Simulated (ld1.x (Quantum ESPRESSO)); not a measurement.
# Pseudopotential generation for Rb: TM, PBE

Aim: build the potential from the settings below, then test how well it stands in for the atom: other configurations, scattering, ghost states and the plane-wave cutoff that it needs.

Program: ld1.x (Quantum ESPRESSO) 7.5. Reference atom: PBE, scalar-relativistic, spherical and spin-unpolarised. All values are calculated.

### 1 The atom and the settings

Typed settings, in words:

```
element                 : rubidium (Rb, Z = 37)
type                    : norm-conserving Troullier–Martins (Kleinman–Bylander form)
frozen core             : [Kr]
valence charge          : 1
reference configuration : 5s1 5p0
partial waves           : 5s (bound): rc 3.95 bohr; 5p (bound, empty): rc 3.35 bohr; 4d channel at -0.15 Ry: rc 3.25 bohr
local potential         : all-electron potential smoothed inside 2.55 bohr (lloc = -1)
core correction         : Bessel-smoothed model core inside 1.95 bohr
```

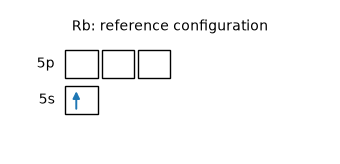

The outer shells as boxes. The arrows follow Hund's rule for the drawing; the calculation itself is spin-unpolarised.

An earlier all-electron run gives the scale for the radii.

All-electron outer shells of the reference configuration (PBE, scalar-relativistic, ld1.x):

```
shell  level (eV)  outermost node (bohr)  outermost maximum (bohr)
   4s      -31.89                   0.62                      1.25
   4p      -15.96                   0.64                      1.42
   5s       -2.23                   1.79                      4.38
   5p       -0.75                   2.21                      6.21
```

### 2 The generation run

File Rb.in:

```
 &input
   title='Rb', zed=37., rel=1, dft='PBE', iswitch=3,
   config='[Kr] 4d-2 5s1 5p0',
   nld=3, rlderiv=4.30, eminld=-2.0, emaxld=5.0, deld=0.02
 /
 &inputp
   pseudotype=2, tm=.true., lloc=-1, rcloc=2.55,
   nlcc=.true., new_core_ps=.true., rcore=1.95,
   file_pseudopw='Rb.UPF', file_wfcaegen='ae.wfc', file_wfcncgen='nc.wfc', file_beta='beta', file_chi='chi'
 /
3
5S  1  0   1.00   0.00  3.95  3.95  0.0
5P  2  1   0.00   0.00  3.35  3.35  0.0
4D  3  2  -2.00  -0.15  3.25  3.25  0.0
 &test
   configts(1)='5s1 5p0'
 /
```

On the command line:

```console
$ ld1.x < Rb.in > Rb.out
```

What the program wrote to Rb.out (without the banner and most projector matrices):

```text
     Program LD1 v.7.5
     --------------------------- All-electron run ----------------------------

     Rb
     scalar relativistic calculation

     atomic number is 37.00
     dft =PBE   lsd =0 sic =0 latt =0  beta=0.20 tr2=1.0E-14
     Exchange-correlation= PBE
                           (   1   4   3   4   0   0   0)
     mesh =1219 r(mesh) = 100.89517 a.u. xmin = -7.00 dx = 0.01250
     1 Ry =  13.60569312 eV, c = 137.03599908

     n l     nl                  e(Ry)          e(Ha)          e(eV)
     1 0     1S 1( 2.00)     -1104.9653      -552.4827    -15033.8190
     2 0     2S 1( 2.00)      -147.6027       -73.8014     -2008.2376
     2 1     2P 1( 6.00)      -130.8456       -65.4228     -1780.2446
     3 0     3S 1( 2.00)       -21.9027       -10.9513      -298.0010
     3 1     3P 1( 6.00)       -16.5281        -8.2640      -224.8757
     4 0     4S 1( 2.00)        -2.3441        -1.1720       -31.8931
     4 1     4P 1( 6.00)        -1.1733        -0.5867       -15.9639
     3 2     3D 1(10.00)        -7.6412        -3.8206      -103.9637
     5 0     5S 1( 1.00)        -0.1640        -0.0820        -2.2314
     5 1     5P 1( 0.00)        -0.0550        -0.0275        -0.7488

     final scf error:  3.4E-15 reached in  35 iterations

     Etot =   -5962.397269 Ry,   -2981.198635 Ha,  -81122.547526 eV

     Ekin =    6106.474080 Ry,    3053.237040 Ha,   83082.812402 eV
     Encl =  -14369.272565 Ry,   -7184.636283 Ha, -195503.912926 eV
     Eh   =    2501.730071 Ry,    1250.865036 Ha,   34037.771627 eV
     Exc  =    -201.328856 Ry,    -100.664428 Ha,   -2739.218628 eV

     normalization and overlap integrals

     s(1S/1S) =  1.000000  <r> =   0.0403  <r2> =    0.0022  r(max) =   0.0264
     s(2S/2S) =  1.000000  <r> =   0.1778  <r2> =    0.0373  r(max) =   0.1498
     s(2P/2P) =  1.000000  <r> =   0.1551  <r2> =    0.0294  r(max) =   0.1196
     s(3S/3S) =  1.000000  <r> =   0.5106  <r2> =    0.2994  r(max) =   0.4500
     s(3P/3P) =  1.000000  <r> =   0.5188  <r2> =    0.3145  r(max) =   0.4444
     s(4S/4S) =  1.000000  <r> =   1.4556  <r2> =    2.4173  r(max) =   1.2543
     s(4P/4P) =  1.000000  <r> =   1.7265  <r2> =    3.4651  r(max) =   1.4213
     s(3D/3D) =  1.000000  <r> =   0.5253  <r2> =    0.3382  r(max) =   0.3922
     s(5S/5S) =  1.000000  <r> =   5.2464  <r2> =   31.6785  r(max) =   4.3780
     s(5P/5P) =  1.000000  <r> =   7.6044  <r2> =   66.9191  r(max) =   6.2126

     ------------------------ End of All-electron run ------------------------

     --------------------- Generating NC pseudopotential ---------------------

      Generating local potential from pseudized AE potential:
      Matching radius rcloc =   2.5500

      Local pseudo, rcloc= 2.558 Estimated cut-off energy=     3.81 Ry

      Computing core charge for nlcc:

       r > 1.97 : true rho core
      Core charge pseudized with two Bessel functions
      Integrated core pseudo-charge :  10.96

      Wfc   5S  rcut= 3.912  Using Troullier-Martins method

      Wfc   5P  rcut= 3.367  Using Troullier-Martins method

      Wfc   4D  rcut= 3.284  Using Troullier-Martins method

     ------------------- End of pseudopotential generation -------------------

     [... the all-electron block is printed once more ...]


     Computing logarithmic derivative in   4.29672
     Computing logarithmic derivative in   4.29672
     Computing the partial wave expansion
     R is outside the sphere for l=    0 j= 0.00
     R is outside the sphere for l=    1 j= 0.00
     R is outside the sphere for l=    2 j= 0.00

     ---------------------- Testing the pseudopotential ----------------------

     Rb
     scalar relativistic calculation

     atomic number is 37.00   valence charge is  1.00
     dft =PBE   lsd =0 sic =0 latt =0  beta=0.20 tr2=1.0E-14
     mesh =1219 r(mesh) = 100.89517 xmin = -7.00 dx = 0.01250

     n l     nl             e AE (Ry)        e PS (Ry)    De AE-PS (Ry)
     1 0     5S   1( 1.00)       -0.16400       -0.16400        0.00000
     2 1     5P   1( 0.00)       -0.05503       -0.05503       -0.00000

     eps = 2.1E-15  iter =  3

     Etot =   -5962.397269 Ry,   -2981.198635 Ha,  -81122.547526 eV
     Etotps =   -12.216404 Ry,      -6.108202 Ha,    -166.212650 eV

     Ekin =       0.093650 Ry,       0.046825 Ha,       1.274170 eV
     Encl =      -0.458596 Ry,      -0.229298 Ha,      -6.239516 eV
     Ehrt =       0.171965 Ry,       0.085983 Ha,       2.339706 eV
     Ecxc =     -12.139680 Ry,      -6.069840 Ha,    -165.168766 eV
     (Ecc =     -11.909916 Ry,      -5.954958 Ha,    -162.042668 eV)
     Epseu=       0.116257 Ry,       0.058128 Ha,       1.581756 eV

     ---------------------- End of pseudopotential test ----------------------
```

Wall time 0.93 s (1 thread of Neoverse-V1, shared host). This counts the later configuration tests of the new file too.

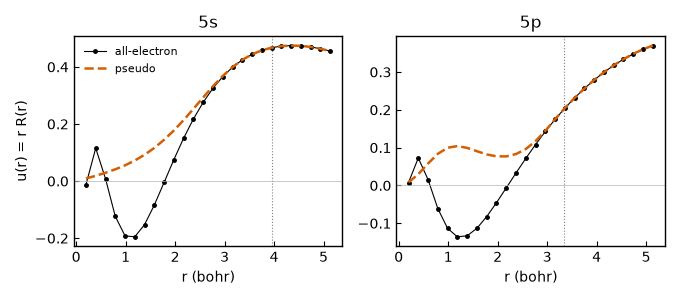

All-electron and pseudo partial waves (5s, 5p), with the matching radii dotted. The curves join 26 sampled radii, too few to resolve the innermost nodes.

### 3 Transferability test

File Rb.test.in:

```
 &input
   title='Rb', zed=37., rel=1, dft='PBE', iswitch=2,
   config='[Kr] 4d-2 5s1 5p0'
 /
 &test
   file_pseudo='Rb.UPF', nconf=3,
   configts(1)='5s1 5p0',
   configts(2)='5s0.5 5p0',
   configts(3)='5s0 5p1'
 /
```

On the command line:

```console
$ ld1.x < Rb.test.in > Rb.test.out
```

Rb.test.out, the pseudopotential blocks:

```text
     ---------------------- Testing the pseudopotential ----------------------

     Rb
     scalar relativistic calculation

     atomic number is 37.00   valence charge is  1.00
     dft =PBE   lsd =0 sic =0 latt =0  beta=0.20 tr2=1.0E-14
     mesh =1219 r(mesh) = 100.89517 xmin = -7.00 dx = 0.01250

     n l     nl             e AE (Ry)        e PS (Ry)    De AE-PS (Ry)
     1 0     5S   1( 1.00)       -0.16400       -0.16400        0.00000
     2 1     5P   1( 0.00)       -0.05503       -0.05503       -0.00000

     eps = 1.0E-16  iter =  3

     Etot =   -5962.397269 Ry,   -2981.198635 Ha,  -81122.547526 eV
     Etotps =   -12.216405 Ry,      -6.108202 Ha,    -166.212651 eV

     Ekin =       0.093650 Ry,       0.046825 Ha,       1.274169 eV
     Encl =      -0.458596 Ry,      -0.229298 Ha,      -6.239516 eV
     Ehrt =       0.171965 Ry,       0.085983 Ha,       2.339706 eV
     Ecxc =     -12.139680 Ry,      -6.069840 Ha,    -165.168765 eV
     (Ecc =     -11.909916 Ry,      -5.954958 Ha,    -162.042668 eV)
     Epseu=       0.116257 Ry,       0.058128 Ha,       1.581755 eV

     ---------------------- End of pseudopotential test ----------------------

     ---------------------- Testing the pseudopotential ----------------------

     Rb
     scalar relativistic calculation

     atomic number is 37.00   valence charge is  1.00
     dft =PBE   lsd =0 sic =0 latt =0  beta=0.20 tr2=1.0E-14
     mesh =1219 r(mesh) = 100.89517 xmin = -7.00 dx = 0.01250

     n l     nl             e AE (Ry)        e PS (Ry)    De AE-PS (Ry)
     1 0     5S   1( 0.50)       -0.30291       -0.30368        0.00076
     2 1     5P   1( 0.00)       -0.16522       -0.16924        0.00402

     eps = 4.4E-16  iter =  4

     Etot =   -5962.281266 Ry,   -2981.140633 Ha,  -81120.969215 eV
     Etotps =   -12.100254 Ry,      -6.050127 Ha,    -164.632347 eV
     dEtot_ae =       0.116004 Ry
     dEtot_ps =       0.116150 Ry,   Delta E=      -0.000146 Ry

     Ekin =       0.058890 Ry,       0.029445 Ha,       0.801235 eV
     Encl =      -0.250246 Ry,      -0.125123 Ha,      -3.404768 eV
     Ehrt =       0.047122 Ry,       0.023561 Ha,       0.641123 eV
     Ecxc =     -12.031794 Ry,      -6.015897 Ha,    -163.700903 eV
     (Ecc =     -11.909916 Ry,      -5.954958 Ha,    -162.042668 eV)
     Epseu=       0.075775 Ry,       0.037887 Ha,       1.030966 eV

     ---------------------- End of pseudopotential test ----------------------

     ---------------------- Testing the pseudopotential ----------------------

     Rb
     scalar relativistic calculation

     atomic number is 37.00   valence charge is  1.00
     dft =PBE   lsd =0 sic =0 latt =0  beta=0.20 tr2=1.0E-14
     mesh =1219 r(mesh) = 100.89517 xmin = -7.00 dx = 0.01250

     n l     nl             e AE (Ry)        e PS (Ry)    De AE-PS (Ry)
     1 0     5S   1( 0.00)       -0.21400       -0.21120       -0.00280
     2 1     5P   1( 1.00)       -0.09887       -0.09739       -0.00148

     eps = 4.8E-15  iter = 17

     Etot =   -5962.285541 Ry,   -2981.142770 Ha,  -81121.027377 eV
     Etotps =   -12.104920 Ry,      -6.052460 Ha,    -164.695820 eV
     dEtot_ae =       0.111729 Ry
     dEtot_ps =       0.111485 Ry,   Delta E=       0.000244 Ry

     Ekin =       0.198424 Ry,       0.099212 Ha,       2.699699 eV
     Encl =      -0.390635 Ry,      -0.195317 Ha,      -5.314857 eV
     Ehrt =       0.126493 Ry,       0.063246 Ha,       1.721020 eV
     Ecxc =     -12.095639 Ry,      -6.047820 Ha,    -164.569554 eV
     (Ecc =     -11.909916 Ry,      -5.954958 Ha,    -162.042668 eV)
     Epseu=       0.056437 Ry,       0.028219 Ha,       0.767871 eV

     ---------------------- End of pseudopotential test ----------------------
```

The tests as a table, with energies relative to 5s1 5p0.

```tsv
valence configuration	charge	ΔE all-electron (eV)	error AE − PS (meV)
5s0.5 5p0	+0.5	1.578	-2.0
5s0 5p1	0	1.520	+3.3
```

### 4 Logarithmic derivatives

Taken from the files of the generation run. The phase is arctan(r·u′/u) with u = r·R, unwrapped, with energies in Ry. A pole is an energy at which the radial function vanishes at the test radius. The pseudo phase is shifted by a multiple of π to meet the all-electron one at the reference energy. Levels narrower than the energy grid can be missing from the poles. The last column is the largest difference on the grid between −1 and +1 Ry.

```tsv
channel	radius (bohr)	reference (Ry)	poles AE	poles PS	window around the reference with phases within 0.05 rad (Ry)	largest difference near zero (rad)
s	4.30	-0.16	0.65, 3.85	-1.16, 0.63, 2.91	-1.1 to 1.2	0.015
p	4.30	-0.06	-1.16, 1.22, 4.56	0.09, 1.85	-1.0 to 0.0	2.997
d	4.30	-0.15	0.39, 2.43	0.40, 2.53	below 1.0	0.020
```

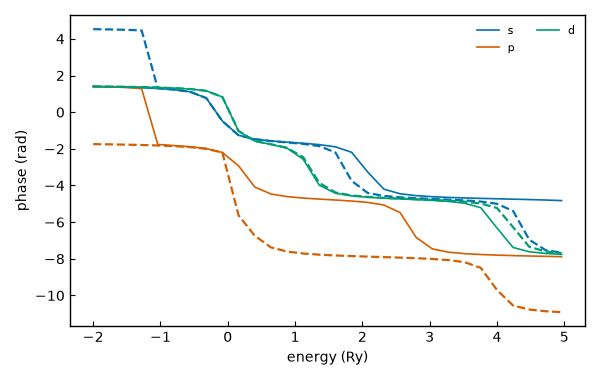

All-electron (solid) and pseudo (dashed) phases against energy.

### 5 Cutoff and ghost test in a Bessel basis

This step uses the generator's waves and projectors in a separate script. Basis: spherical Bessel functions vanishing at 20 bohr, q² up to the cutoff; potential fixed at the reference.

All-electron valence levels (Ry): 5s -0.1640, 5p -0.0550. The lowest levels of each channel (Ry) by cutoff; the last column sums, over occupied levels, occupation times the distance from the level at 400 Ry. A positive value at high cutoff is not a bound level.

```
cutoff (Ry)     s #1     s #2     p #1    d #1    f #1  Σ f·Δε (mRy)
          6  -0.8767  -0.1636  -0.0522  0.0084  0.0811           0.3
          8  -1.0901  -0.1640  -0.0526  0.0054  0.0811           0.0
         10  -1.1370  -0.1640  -0.0533  0.0042  0.0811           0.0
        400  -1.1620  -0.1640  -0.0546  0.0035  0.0811           0.0
```

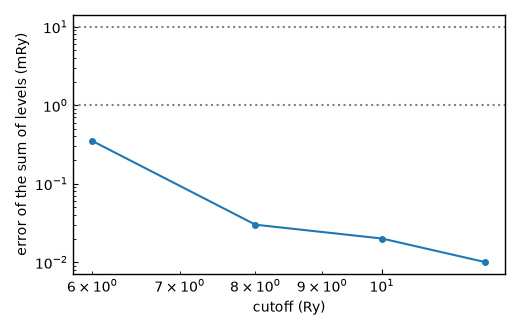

Occupation-weighted error of the valence levels against the cutoff; the dotted lines mark 10 and 1 mRy.

The sum stays within 10 mRy from 6 Ry or less and within 1 mRy from 6 Ry or less. The sum leaves out empty levels, which can need more. Ghost test: ghost state, bound below the all-electron valence or empty levels of the same l: s at -15.8 eV.

### 6 Outcome

| quantity | value |
| --- | --- |
| cutoffs for 10 and 1 mRy, occupied levels | 6 Ry or less and 6 Ry or less |
| bound ghosts | s at -15.81 eV |
| largest test error (AE − PS) | +3.3 meV, for 5s0 5p1 |
| largest phase difference near zero energy, channels read | 2.997 rad |

In words: It has a bound ghost (s), a state that the atom doesn't have, and that rules the file out. By total energies transferability is very good: the largest error is 3.3 meV on 1.5 eV, for 5s0 5p1. Atomic tests can pass in spite of a ghost, since they solve only for the levels asked. The potential is soft on the atom at that tolerance: the looser tolerance needs 6 Ry or less. Of the channels read, p scatters worst near zero energy, by up to 3.00 rad. A step near π is an extra or missing state, not a misfit of shape. The pseudo curves have poles with no partner nearby in the atom's: s at -1.16 Ry, p at 0.09 Ry. At positive energy that is a spurious or a displaced resonance.
